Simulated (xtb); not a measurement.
Run report: C3H6SSi, frequency calculation (part 1 of 2)

System: C3H6SSi.
Method: GFN2-xTB (xtb 6.7.1).

The geometry was optimised with GFN2-xTB.

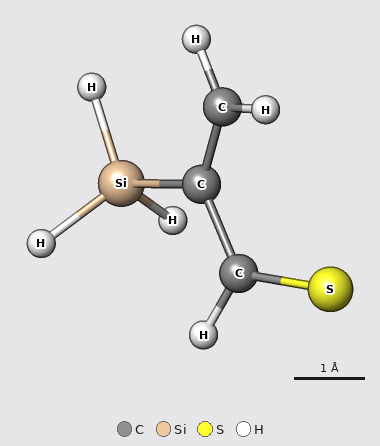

The structure (ball-and-stick view, seen at a tilt).

The input (mol.coord)
```
$coord
     -1.779347221686      2.322794660606      0.472280353066  c
     -0.391815814680      0.336465736490     -0.258779095506  c
      1.961554614623     -1.286166497682      1.909530454412  si
     -0.612290161640     -0.642809238553     -2.787629492742  c
     -2.995083626703     -0.193810311342     -4.681399631274  s
     -1.670139948944      3.073639541704      2.359417552902  h
     -3.039926827640      3.269490757260     -0.824978836967  h
      1.250828619151     -3.948469353838      2.141569925255  h
      1.886645871043     -0.016988637860      4.359522580467  h
      4.465838572238     -1.073780178535      0.751676360592  h
      0.923717026978     -1.840366478251     -3.441191272944  h
$end
```

File xcontrol
```
$hess
   sccacc=10
$end
```

Run as:
```bash
xtb mol.coord -I xcontrol --hess --gfn 2 -P 1 > mol.out 2> xtb.err
```

What the program printed
```
* xtb version 6.7.1
   ID    Z sym.   atoms
    1    6 c      1, 2, 4
    2   14 si     3
    3   16 s      5
    4    1 h      6-11

           -------------------------------------------------
          |                Calculation Setup                |
           -------------------------------------------------

          program call               : xtb mol.coord -I xcontrol --hess --gfn 2 -P 1
          coordinate file            : mol.coord
          omp threads                :                     1

           -------------------------------------------------
          |                 G F N 2 - x T B                 |
           -------------------------------------------------

      * Hamiltonian:
        H0-scaling (s, p, d)           1.850000    2.230000    2.230000
        zeta-weighting                 0.500000
      * Dispersion:
        s8                             2.700000
        a1                             0.520000
        a2                             5.000000
        s9                             5.000000
      * Repulsion:
        kExp                           1.500000    1.000000
        rExp                           1.000000
      * Coulomb:
        alpha                          2.000000
        third order                    shell-resolved
        anisotropic                    true
        a3                             3.000000
        a5                             4.000000
        cn-shift                       1.200000
        cn-exp                         4.000000
        max-rad                        5.000000

          ...................................................
          :                      SETUP                      :
          :.................................................:
          :  # basis functions                  38          :
          :  # atomic orbitals                  36          :
          :  # shells                           18          :
          :  # electrons                        28          :
          :  max. iterations                   250          :
          :  Hamiltonian                  GFN2-xTB          :
          :  restarted?                      false          :
          :  GBSA solvation                  false          :
          :  PC potential                    false          :
          :  electronic temp.          300.0000000     K    :
          :  accuracy                    1.0000000          :
          :  -> integral cutoff          0.2500000E+02      :
          :  -> integral neglect         0.1000000E-07      :
          :  -> SCF convergence          0.1000000E-05 Eh   :
          :  -> wf. convergence          0.1000000E-03 e    :
          :  Broyden damping             0.4000000          :
          :  net charge                          0          :
          :  unpaired electrons                  0          :
          ...................................................

 iter      E             dE          RMSdq      gap      omega  full diag
   1    -14.4780909 -0.144781E+02  0.610E+00    2.08       0.0  T
   2    -14.5463100 -0.682191E-01  0.382E+00    0.96       1.0  T
   3    -14.5635198 -0.172098E-01  0.250E+00    1.44       1.0  T
   4    -14.5799379 -0.164181E-01  0.107E+00    1.04       1.0  T
   5    -14.5798230  0.114905E-03  0.606E-01    1.06       1.0  T
   6    -14.5798274 -0.441354E-05  0.260E-01    1.04       1.0  T
   7    -14.5801264 -0.299004E-03  0.132E-01    1.04       1.0  T
   8    -14.5801491 -0.227479E-04  0.542E-02    1.04       1.0  T
   9    -14.5801618 -0.126522E-04  0.142E-02    1.05       2.1  T
  10    -14.5801619 -0.806958E-07  0.548E-03    1.05       5.5  T
  11    -14.5801620 -0.745294E-07  0.152E-03    1.05      19.9  T
  12    -14.5801620 -0.162413E-08  0.625E-04    1.05      48.2  T
  13    -14.5801620 -0.302220E-09  0.190E-04    1.05     159.0  T

   *** convergence criteria satisfied after 13 iterations ***

         #    Occupation            Energy/Eh            Energy/eV
      -------------------------------------------------------------
         1        2.0000           -0.7429200             -20.2159
       ...           ...                  ...                  ...
         8        2.0000           -0.4822614             -13.1230
         9        2.0000           -0.4662196             -12.6865
        10        2.0000           -0.4460160             -12.1367
        11        2.0000           -0.4447373             -12.1019
        12        2.0000           -0.4158956             -11.3171
        13        2.0000           -0.4106472             -11.1743
        14        2.0000           -0.3560015              -9.6873 (HOMO)
        15                         -0.3175409              -8.6407 (LUMO)
        16                         -0.2328057              -6.3350
        17                         -0.1999561              -5.4411
        18                         -0.1953262              -5.3151
        19                         -0.1742826              -4.7425
       ...                                ...                  ...
        36                          0.6925936              18.8464
      -------------------------------------------------------------
                  HL-Gap            0.0384606 Eh            1.0466 eV
             Fermi-level           -0.3367712 Eh           -9.1640 eV

 SCC (total)                   0 d,  0 h,  0 min,  0.022 sec
 SCC setup                      ...        0 min,  0.000 sec (  0.851%)
 Dispersion                     ...        0 min,  0.000 sec (  0.484%)
 classical contributions        ...        0 min,  0.000 sec (  0.136%)
 integral evaluation            ...        0 min,  0.003 sec ( 14.571%)
 iterations                     ...        0 min,  0.012 sec ( 54.787%)
 molecular gradient             ...        0 min,  0.006 sec ( 27.959%)
 printout                       ...        0 min,  0.000 sec (  1.064%)

         :::::::::::::::::::::::::::::::::::::::::::::::::::::
         ::                     SUMMARY                     ::
         :::::::::::::::::::::::::::::::::::::::::::::::::::::
         :: total energy             -14.388619458265 Eh    ::
         :: gradient norm              0.000026127824 Eh/a0 ::
         :: HOMO-LUMO gap              1.046565749216 eV    ::
         ::.................................................::
         :: SCC energy               -14.580150651221 Eh    ::
         :: -> isotropic ES            0.016475952532 Eh    ::
         :: -> anisotropic ES          0.001815408013 Eh    ::
         :: -> anisotropic XC          0.011887369929 Eh    ::
         :: -> dispersion             -0.008179217583 Eh    ::
         :: repulsion energy           0.191531192956 Eh    ::
         :: add. restraining           0.000000000000 Eh    ::
         :: total charge               0.000000000000 e     ::
         :::::::::::::::::::::::::::::::::::::::::::::::::::::

           -------------------------------------------------
          |                Numerical Hessian                |
           -------------------------------------------------
step length          :   0.00500
SCC accuracy         :  10.00000
Hessian scale factor :   1.00000
frozen atoms in %    :   0.00000    0
RMS gradient         :   0.00003
estimated CPU  time      0.01 min

writing file <hessian>.

 projected vibrational frequencies (cm⁻¹)
eigval :       -0.00    -0.00     0.00     0.00     0.00     0.00
eigval :       54.70    68.41   188.23   263.55   327.61   390.08
eigval :      541.27   546.77   614.03   719.92   768.09   782.97
eigval :      788.44   804.61   915.04   944.67  1060.14  1184.24
eigval :     1311.33  1389.00  1602.74  2272.05  2282.41  2303.73
eigval :     2961.10  3068.04  3119.90
           -------------------------------------------------
          |                Property Printout                |
           -------------------------------------------------

    * Orbital Energies and Occupations

         #    Occupation            Energy/Eh            Energy/eV
      -------------------------------------------------------------
         1        2.0000           -0.7429202             -20.2159
         2        2.0000           -0.7049436             -19.1825
         3        2.0000           -0.6338899             -17.2490
         4        2.0000           -0.6040437             -16.4369
         5        2.0000           -0.5481317             -14.9154
         6        2.0000           -0.5152917             -14.0218
         7        2.0000           -0.4919482             -13.3866
         8        2.0000           -0.4822613             -13.1230
         9        2.0000           -0.4662195             -12.6865
        10        2.0000           -0.4460160             -12.1367
        11        2.0000           -0.4447373             -12.1019
        12        2.0000           -0.4158957             -11.3171
        13        2.0000           -0.4106471             -11.1743
        14        2.0000           -0.3560017              -9.6873 (HOMO)
        15                         -0.3175408              -8.6407 (LUMO)
        16                         -0.2328059              -6.3350
        17                         -0.1999564              -5.4411
        18                         -0.1953263              -5.3151
        19                         -0.1742830              -4.7425
        20                         -0.1309077              -3.5622
        21                         -0.0896619              -2.4398
        22                         -0.0630998              -1.7170
        23                          0.0069186               0.1883
        24                          0.0094004               0.2558
        25                          0.0208224               0.5666
       ...                                ...                  ...
        36                          0.6925934              18.8464
      -------------------------------------------------------------
                  HL-Gap            0.0384609 Eh            1.0466 eV
             Fermi-level           -0.3367713 Eh           -9.1640 eV

     #   Z          covCN         q      C6AA      α(0)
     1   6 c        2.864    -0.058    29.444     8.894
     2   6 c        2.882    -0.097    30.427     9.043
     3  14 si       3.664     0.448    98.700    19.041
     4   6 c        2.911     0.055    26.765     8.483
     5  16 s        1.024    -0.233   149.055    20.649
     6   1 h        0.926     0.044     2.394     2.420
     7   1 h        0.926     0.065     2.137     2.286
     8   1 h        0.918    -0.084     5.031     3.508
     9   1 h        0.919    -0.087     5.144     3.547
    10   1 h        0.918    -0.086     5.097     3.531
    11   1 h        0.925     0.033     2.544     2.494

 Mol. C6AA /au·bohr⁶  :       2447.636314
 Mol. C8AA /au·bohr⁸  :      86789.127223
 Mol. α(0) /au        :         83.896975

Wiberg/Mayer (AO) data.
largest (>0.10) Wiberg bond orders for each atom
```

Timing: the xtb run behind this (11 atoms in its input) took 0.93 s of wall time on one thread of Intel Xeon at 2.5 GHz (Skylake/Cascade Lake). The host was shared with other jobs.
